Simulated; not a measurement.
# Geometry relaxation, with input and output: BCl

BCl, computed with B3LYP/def2-SVP, RKS.

Figures and captions count atoms from 1; the log counts them from 0 in places.

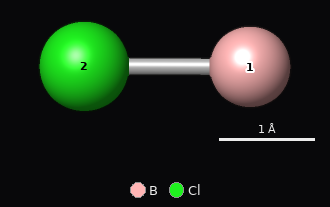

The starting structure (ball-and-stick view, seen on its broad side; atoms are numbered from 1 in the order of the input). Bond lengths as drawn: B–Cl 1.75 Å.

Input:
```yaml
crystal:
  periodic: [false, false, false]
  atoms:
    - {symbol: B, position_ang: [1.256200, -1.042100, -0.596600]}
    - {symbol: Cl, position_ang: [1.605000, -2.636800, -1.219100]}
basis:
  gaussian: {orbitals: def2-SVP}
hamiltonian: {xc: {name: B3LYP}}
relax: {}
```

Hardware: 1 thread of Arm Neoverse V2, 24 GiB of memory available, shared host.

Launched with:
```bash
dft run molecule.yaml --threads 1 --pin off --max-ram 3480MiB --events-out events.jsonl --progress --plain --runs-dir runs
```

Log:
```
The last accepted step is kept in runs//last_step.txt (removed where the run ends without a failure and the disk answers)
Functional definition: B3LYP
  name "B3LYP"
  parameter a0 = 0.2
  parameter ax = 0.72
  parameter ac = 0.81
  exchange = (1 - a0 - ax)*slater_x + ax*b88_x + a0*exact_x
  correlation = (1 - ac)*vwn_rpa_c + ac*lyp_c
336 factors; integrals over basis functions are off by at most 1.2e-4 eV
mean field evaluation 1: about -13192.8290 eV, gradient 6.2e0 eV
mean field evaluation 2: about -13192.8804 eV, gradient 5.0e0 eV
mean field evaluation 4: about -13192.9703 eV, gradient 2.4e-1 eV
mean field evaluation 8: about -13192.9705 eV, gradient 6.0e-3 eV
mean field -13192.97046249 eV, -484.8327219799 hartree, gradient 4.1e-5 eV, S^2 0.000000; 0 other end points of the search recorded, 0 dependent functions left out
the calculation of the forces begins
reference -13192.97061484 eV, -484.8327275788 hartree; 11, 11 occupied and 21, 21 virtual orbitals, 336 factors
relax step   1: F+E_penalty+E_count = -13192.97046249 eV  Δ(F+E_penalty+E_count) = +0.000e0 eV  max|allowed force component| = 4.590e-1 eV/Å  Δτ_max = 0.0000 Å  (22 SCF iters, accepted)
these checks for a lower state are left out or cut short: starts, cluster_reference, orbital_swaps, neighbouring_geometries, increment
336 factors; integrals over basis functions are off by at most 1.2e-4 eV
mean field evaluation 16: about -13192.9744 eV, gradient 5.5e-4 eV
mean field -13192.97436676 eV, -484.8328654593 hartree, gradient 1.4e-5 eV, S^2 0.000000; 0 other end points of the search recorded, 0 dependent functions left out
the calculation of the forces begins
reference -13192.97451923 eV, -484.8328710625 hartree; 11, 11 occupied and 21, 21 virtual orbitals, 336 factors
relax step   2: F+E_penalty+E_count = -13192.97436676 eV  Δ(F+E_penalty+E_count) = -3.904e-3 eV  max|allowed force component| = 2.858e-1 eV/Å  Δτ_max = 0.0048 Å  (21 SCF iters, accepted)
these checks for a lower state are left out or cut short: starts, cluster_reference, orbital_swaps, neighbouring_geometries, increment
336 factors; integrals over basis functions are off by at most 1.2e-4 eV
mean field -13192.97670312 eV, -484.8329513190 hartree, gradient 7.3e-6 eV, S^2 0.000000; 0 other end points of the search recorded, 0 dependent functions left out
the calculation of the forces begins
reference -13192.97685579 eV, -484.8329569295 hartree; 11, 11 occupied and 21, 21 virtual orbitals, 336 factors
relax step   3: F+E_penalty+E_count = -13192.97670312 eV  Δ(F+E_penalty+E_count) = -2.336e-3 eV  max|allowed force component| = 1.462e-2 eV/Å  Δτ_max = 0.0077 Å  (27 SCF iters, accepted)
these checks for a lower state are left out or cut short: starts, cluster_reference, orbital_swaps, neighbouring_geometries, increment
336 factors; integrals over basis functions are off by at most 1.2e-4 eV
mean field evaluation 32: about -13192.9767 eV, gradient 1.9e-5 eV
mean field -13192.97670892 eV, -484.8329515320 hartree, gradient 1.9e-5 eV, S^2 0.000000; 0 other end points of the search recorded, 0 dependent functions left out
the calculation of the forces begins
reference -13192.97686158 eV, -484.8329571422 hartree; 11, 11 occupied and 21, 21 virtual orbitals, 336 factors
relax step   4: F+E_penalty+E_count = -13192.97670892 eV  Δ(F+E_penalty+E_count) = -5.796e-6 eV  max|allowed force component| = 1.803e-4 eV/Å  Δτ_max = 0.0004 Å  (17 SCF iters, accepted)
```

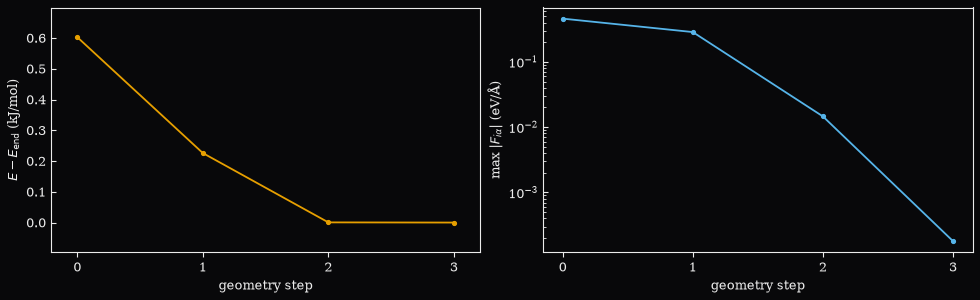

Progress of the relaxation, step by step (the first geometry is step 0 here and step 1 in the log). The energy falls by 0.60 kJ/mol in 3 geometry steps. The largest force component goes from 0.46 to 0.00018 eV/Å. The largest moves after the best rigid fit, 0.012 Å, are those of B1 and Cl2. Largest moves by element: B 0.012 Å, Cl 0.012 Å. Distances before and after: B1–Cl2 1.747 → 1.723 Å. (Atoms are counted from 1 in the order of the input.)

```
336 factors; integrals over basis functions are off by at most 1.2e-4 eV
mean field -13192.97670892 eV, -484.8329515320 hartree, gradient 1.9e-5 eV, S^2 0.000000; 1 other end points of the search recorded, 0 dependent functions left out
the calculation of the forces begins
reference -13192.97686158 eV, -484.8329571422 hartree; 11, 11 occupied and 21, 21 virtual orbitals, 336 factors
Total energy: -13192.97686158 eV, -484.8329571422 hartree
Atom 0 at     1.258626    -1.053193    -0.600930 Å, force     0.000039    -0.000180    -0.000070 eV/Å
Atom 1 at     1.602574    -2.625707    -1.214770 Å, force    -0.000039     0.000180     0.000070 eV/Å
Dipole moment:     0.075730    -0.346233    -0.135154 e Å
```

Trajectory as extended XYZ (Å, eV, eV/Å), 4 frames, from step=1 to step=4:
```
2
Properties=species:S:1:pos:R:3:forces:R:3 step=1 energy=-13192.97046
B     1.2562   -1.0421   -0.5966    0.1004  -0.4590  -0.1792
Cl    1.6050   -2.6368   -1.2191   -0.1004   0.4590   0.1792
2
Properties=species:S:1:pos:R:3:forces:R:3 step=2 energy=-13192.97437
B     1.2572   -1.0465   -0.5983    0.0625  -0.2858  -0.1116
Cl    1.6040   -2.6324   -1.2174   -0.0625   0.2858   0.1116
2
Properties=species:S:1:pos:R:3:forces:R:3 step=3 energy=-13192.97670
B     1.2587   -1.0535   -0.6011   -0.0032   0.0146   0.0057
Cl    1.6025   -2.6254   -1.2146    0.0032  -0.0146  -0.0057
2
Properties=species:S:1:pos:R:3:forces:R:3 step=4 energy=-13192.97671
B     1.2586   -1.0532   -0.6009    0.0000  -0.0002  -0.0001
Cl    1.6026   -2.6257   -1.2148    0.0000   0.0002   0.0001
```

Results in brief:

- outcome: converged
- total energy: −484.832957 hartree
- basis functions: 32
- largest force: 0.000 eV/Å
- SCF solution under orbital rotations: stable
- dipole moment: 1.82 D
- wall time: 1.6 s
- peak memory: 0.084 GiB
